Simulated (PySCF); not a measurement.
# ZnO: the SCF solver's settings, part 2 of 2

PySCF 2.14.0; each run moves one setting of the base script, with the edits that it forces. The steps go on from the part before.

### 7 Damping 0.2

Run 5 changes damping: none → 0.2.

Input file input.py:

```python
from pyscf import gto, scf

mol = gto.M(
    atom='Zn 0 0 0; O 0 0 1.665',
    basis='6-31g*',
    charge=0,
    spin=0,
    symmetry=True,
    verbose=4,
)
mf = scf.RHF(mol)
mf.damp = 0.2
mf.diis_start_cycle = 8
mf.kernel()
mf.nuc_grad_method().kernel()
mf.dip_moment()
print('orbital energies (hartree):', mf.mo_energy[..., max(0, mol.nelec[1]-3):mol.nelec[0]+3].round(4))
```

Command:

```
$ OMP_NUM_THREADS=1 python input.py
```

The log of the run:

```text
PySCF version 2.14.0

[INPUT] verbose = 4
[INPUT] num. atoms = 2
[INPUT] num. electrons = 38
[INPUT] charge = 0
[INPUT] spin (= nelec alpha-beta = 2S) = 0
[INPUT] symmetry True subgroup None
[INPUT] Mole.unit = angstrom
[INPUT] Symbol           X                Y                Z      unit          X                Y                Z       unit  Magmom
[INPUT]  1 Zn     0.000000000000   0.000000000000   0.000000000000 AA    0.000000000000   0.000000000000   0.000000000000 Bohr   0.0
[INPUT]  2 O      0.000000000000   0.000000000000   1.665000000000 AA    0.000000000000   0.000000000000   3.146393997401 Bohr   0.0

nuclear repulsion = 76.2777961686487
point group symmetry = Coov
symmetry origin: [0.         0.         0.66239874]
symmetry axis x: [1. 0. 0.]
symmetry axis y: [0. 1. 0.]
symmetry axis z: [0. 0. 1.]
num. orbitals of irrep A1 = 18
num. orbitals of irrep E1x = 10
num. orbitals of irrep E1y = 10
num. orbitals of irrep E2x = 4
num. orbitals of irrep E2y = 4
num. orbitals of irrep E3x = 1
num. orbitals of irrep E3y = 1
number of shells = 18
number of NR pGTOs = 124
number of NR cGTOs = 48
basis = 6-31g*
ecp = {}

******** <class 'pyscf.scf.hf_symm.SymAdaptedRHF'> ********
method = SymAdaptedRHF
initial guess = minao
damping factor = 0.2
level_shift factor = 0
DIIS = <class 'pyscf.scf.diis.CDIIS'>
diis_start_cycle = 8
diis_space = 8
diis_damp = 0
SCF conv_tol = 1e-09
SCF conv_tol_grad = None
SCF max_cycles = 50
direct_scf = True
direct_scf_tol = 1e-13
Freeze 0 electrons in irreps []
    38 free electrons in irreps A1 E1x E1y E2x E2y E3x E3y
Set gradient conv threshold to 3.16228e-05
Initial guess from minao.
init E= -1851.7689125929
HOMO (E1y) = -0.440491703794913  LUMO (A1) = -0.169853188098423  gap/eV = 7.36445
cycle= 1 E= -1852.00817081426  delta_E= -0.239  |g|= 0.871  |ddm|= 1.51
HOMO (E1y) = -0.164599811376182  LUMO (A1) = -0.0407188478738805  gap/eV = 3.37097
cycle= 2 E= -1851.97342184209  delta_E= 0.0347  |g|=    1  |ddm|= 1.22
HOMO (A1) = -0.501645740479354  LUMO (A1) = -0.0787219209163594  gap/eV = 11.50834
cycle= 3 E= -1852.03776631271  delta_E= -0.0643  |g|= 0.888  |ddm|=  1.1
HOMO (E1y) = -0.213997259204931  LUMO (A1) = -0.0215815594814095  gap/eV = 5.23590
cycle= 4 E= -1852.03126379672  delta_E= 0.0065  |g|= 0.865  |ddm|= 1.03
HOMO (A1) = -0.478027636089445  LUMO (A1) = -0.0654075657071851  gap/eV = 11.22796
cycle= 5 E= -1852.08163813689  delta_E= -0.0504  |g|= 0.764  |ddm|= 0.951
HOMO (E1y) = -0.237962002654502  LUMO (A1) = -0.0223784419687223  gap/eV = 5.86633
cycle= 6 E= -1852.08684523703  delta_E= -0.00521  |g|= 0.714  |ddm|= 0.872
HOMO (A1) = -0.453963256075579  LUMO (A1) = -0.0582041465726255  gap/eV = 10.76915
cycle= 7 E= -1852.12097464326  delta_E= -0.0341  |g|= 0.626  |ddm|= 0.789
HOMO (E1y) = -0.19846707420266  LUMO (A1) = -0.0131836860145289  gap/eV = 5.04182
cycle= 8 E= -1851.98571368819  delta_E= 0.135  |g|= 0.972  |ddm|= 0.936
HOMO (A1) = -0.551324743986481  LUMO (A1) = -0.0806021836702304  gap/eV = 12.80901
cycle= 9 E= -1851.91622149244  delta_E= 0.0695  |g|= 1.19  |ddm|= 1.24
HOMO (A1) = -0.368521792994443  LUMO (A1) = -0.0464133526611898  gap/eV = 8.76502
cycle= 10 E= -1852.19849086866  delta_E= -0.282  |g|= 0.11  |ddm|= 0.66
HOMO (A1) = -0.362001742145821  LUMO (A1) = -0.0373724570047989  gap/eV = 8.83361
cycle= 11 E= -1852.20135677842  delta_E= -0.00287  |g|= 0.018  |ddm|= 0.089
HOMO (A1) = -0.36083248786305  LUMO (A1) = -0.0350022500830183  gap/eV = 8.86629
cycle= 12 E= -1852.2015352417  delta_E= -0.000178  |g|= 0.011  |ddm|= 0.025
HOMO (A1) = -0.359058538942584  LUMO (A1) = -0.0333909881676075  gap/eV = 8.86187
cycle= 13 E= -1852.20164119083  delta_E= -0.000106  |g|= 0.00853  |ddm|= 0.0185
HOMO (A1) = -0.357480794718524  LUMO (A1) = -0.0318481322519908  gap/eV = 8.86092
cycle= 14 E= -1852.20176603868  delta_E= -0.000125  |g|= 0.00437  |ddm|= 0.0324
HOMO (A1) = -0.35686817984377  LUMO (A1) = -0.0309742118468366  gap/eV = 8.86803
cycle= 15 E= -1852.2017974171  delta_E= -3.14e-05  |g|= 0.000589  |ddm|= 0.022
HOMO (A1) = -0.356679991606176  LUMO (A1) = -0.0308348476524372  gap/eV = 8.86670
cycle= 16 E= -1852.20179817127  delta_E= -7.54e-07  |g|= 9.25e-05  |ddm|= 0.00361
HOMO (A1) = -0.356652930152274  LUMO (A1) = -0.0308243049076724  gap/eV = 8.86625
cycle= 17 E= -1852.20179817853  delta_E= -7.26e-09  |g|= 2.27e-05  |ddm|= 0.000345
HOMO (A1) = -0.356648589910759  LUMO (A1) = -0.0308238411519981  gap/eV = 8.86614
cycle= 18 E= -1852.20179817884  delta_E= -3.11e-10  |g|= 3.05e-06  |ddm|= 6.95e-05
HOMO (A1) = -0.356649165126842  LUMO (A1) = -0.0308240867537637  gap/eV = 8.86615
Extra cycle  E= -1852.20179817885  delta_E= -6.59e-12  |g|= 1.51e-06  |ddm|= 7.36e-06
converged SCF energy = -1852.20179817885

******** <class 'pyscf.grad.rhf.Gradients'> for <class 'pyscf.scf.hf_symm.SymAdaptedRHF'> ********
unit = Eh/Bohr
--------------- SymAdaptedRHF gradients ---------------
         x                y                z
0 Zn     0.0000000000     0.0000000000     0.0273872671
1 O     0.0000000000     0.0000000000    -0.0273872671
----------------------------------------------
Dipole moment(X, Y, Z, Debye):  0.00000,  0.00000, -6.55658
orbital energies (hartree): [-0.3883 -0.3883 -0.3566 -0.0308  0.0811  0.0811]
```

Run time: 2.2 s. Hardware: 1 thread of Arm Neoverse V2, shared host.

Result: E(SCF) = -1852.201798 Eh (no change), 18 cycles, μ = 6.56 D, gradient on the second atom -0.0274 Eh/bohr.

The script also starts DIIS later, which adds to the count of cycles.

### 8 Comparison

This closing draws on all 2 parts.

```
                                run  E(SCF) (hartree)  from base (eV)  cycles  gap (eV)  SCF dipole (D)
                               base      -1852.201798               0      12      8.87            6.56
               initial guess random      -1852.201798          0.0000      12      8.87            6.56
                        damping 0.8      -1852.201798          0.0000      17      8.87            6.56
           point-group symmetry off      -1852.201798          0.0000      12      8.87            6.56
convergence threshold 1e-11 hartree      -1852.201798          0.0000      14      8.87            6.56
                        damping 0.2      -1852.201798          0.0000      18      8.87            6.56
```

Wall time on 1 thread of Arm Neoverse V2, shared host, start-up included: base 2.2 s; initial guess random 2.2 s; damping 0.8 2.2 s; point-group symmetry off 2.2 s; convergence threshold 1e-11 hartree 2.2 s; damping 0.2 2.2 s.

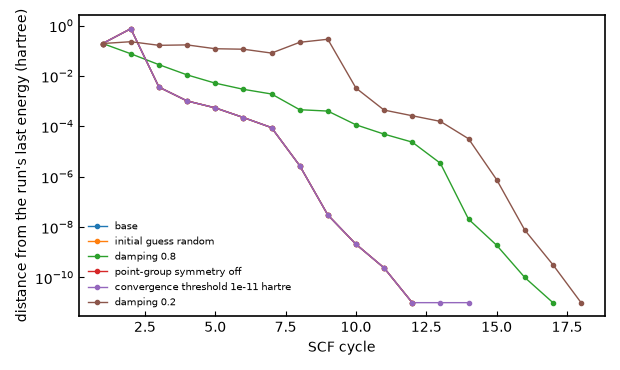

How each run approaches its own final energy.

**Reading.** No change of the SCF energy comes from initial guess random or damping 0.8 or point-group symmetry off or convergence threshold 1e-11 hartree or damping 0.2. PySCF falls back to minao for a guess that it doesn't know or can't read, so that run repeats the base. The base needs 12 cycles and the run with damping 0.2 needs 18.
